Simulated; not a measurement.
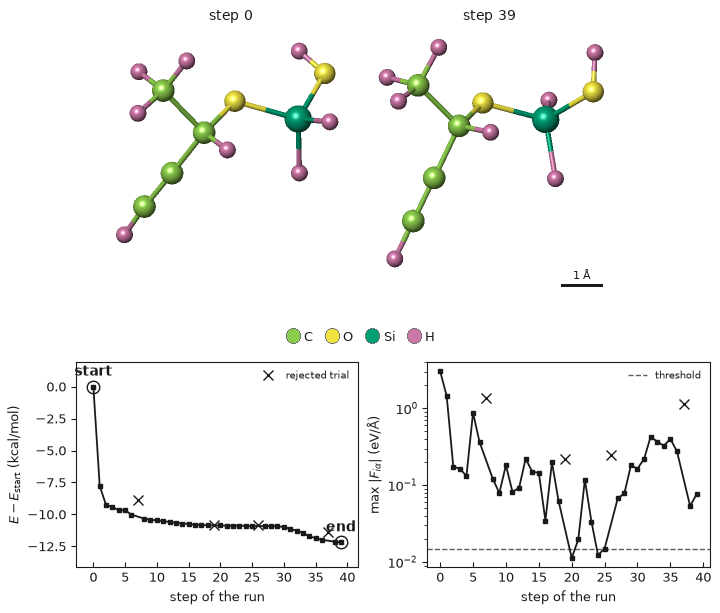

First and last geometry of a relaxation of C4H8O2Si, with the history of the run. The picture is a ball-and-stick view, seen from a free direction.

The run was meant to prepare an end point of a later path (torsion) calculation, from a guessed geometry; whether the relaxed structure still is that end point isn't judged here.

These are results of RKS PBE-D4/6-31G* in the program, not measurements.

The input:
```yaml
crystal:
  periodic: [false, false, false]
  atoms:
    - { symbol: C, position_ang: [-0.5932, -2.5334, 1.1592] }
    - { symbol: C, position_ang: [-0.1663, -1.6014, 0.4972] }
    - { symbol: C, position_ang: [0.386, -0.5014, -0.3147] }
    - { symbol: C, position_ang: [2.0155, -0.5147, -0.1892] }
    - { symbol: O, position_ang: [-0.0226, 0.7513, 0.1813] }
    - { symbol: Si, position_ang: [-1.371, 1.4779, -0.4669] }
    - { symbol: O, position_ang: [-1.5518, 2.9467, 0.2406] }
    - { symbol: H, position_ang: [-1.0298, -3.2569, 1.721] }
    - { symbol: H, position_ang: [0.1657, -0.615, -1.3192] }
    - { symbol: H, position_ang: [2.3595, -1.4715, -0.5208] }
    - { symbol: H, position_ang: [2.253, -0.3795, 0.8736] }
    - { symbol: H, position_ang: [2.3996, 0.2995, -0.7522] }
    - { symbol: H, position_ang: [-1.2169, 1.6537, -1.937] }
    - { symbol: H, position_ang: [-2.5879, 0.6373, -0.1932] }
    - { symbol: H, position_ang: [-1.0616, 3.0565, 1.0497] }
basis:
  gaussian: { orbitals: "6-31G*" }
hamiltonian:
  xc: pbe
  dispersion: d4
relax:
  f_tol: 0.015
  max_steps: 40
```

Run as
```bash
dft run input.yaml --threads 2 --pin off --max-ram 3072MiB --backend cpu --events-out ev --progress --plain --runs-dir out
```

> Did the run converge, and what did it change?

The relaxation stopped without meeting its thresholds, so the last structure isn't shown to be converged. It used up its limit of 40 steps. The largest move after the best rigid fit is that of H13, 2.31 Å. Largest moves by element: H 2.31 Å, O 1.52 Å, C 0.78 Å, Si 0.59 Å. Some distances before and after: C3–C4 1.634 → 1.532 Å, C3–H9 1.035 → 1.111 Å, C1–H8 1.015 → 1.074 Å, C4–H12 1.062 → 1.102 Å. Among the angles between lasting bonds that change: O5–Si6–H14 109.9° → 102.8°, O7–Si6–H13 109.4° → 103.5°, O5–Si6–O7 108.2° → 113.5°. Among other motions, groups turn about O5–Si6 by about 100°, Si6–O7 by about 50°. The energy falls by 12.2 kcal/mol in 35 accepted moves (39 points after the start). Largest force component: 3.1 eV/Å at the start, 0.077 eV/Å at the end. The line search rejected the trial steps at points 7, 19, 26, 37 of the run, counted from 0. The forces were under the threshold at step 20 (counted from 0), but the run went on from there. The run took 60 s on 2 threads of Intel(R) Xeon(R) 6975P-C (Granite Rapids) (shared host), peak memory 0.2 GiB.

```csv
step,"E − E(0), kcal/mol","largest force component, eV/Å",note
0,0.00,3.0557,
1,-7.77,1.4422,
2,-9.27,0.1745,
3,-9.41,0.1639,
4,-9.67,0.1318,
5,-9.68,0.8752,
6,-10.01,0.3621,
7,-8.89,1.3726,rejected
8,-10.33,0.1214,
9,-10.42,0.0791,
10,-10.46,0.1816,
12,-10.59,0.0924,
13,-10.65,0.2215,
15,-10.74,0.1453,
16,-10.81,0.0347,
18,-10.86,0.0624,
19,-10.83,0.2162,rejected
21,-10.87,0.0197,
22,-10.88,0.1181,
24,-10.89,0.0123,
25,-10.90,0.0150,
27,-10.91,0.0675,
28,-10.91,0.0781,
30,-10.98,0.1646,
31,-11.13,0.2197,
33,-11.44,0.3691,
34,-11.72,0.3261,
36,-11.99,0.2756,
37,-11.40,1.1527,rejected
39,-12.19,0.0767,
```
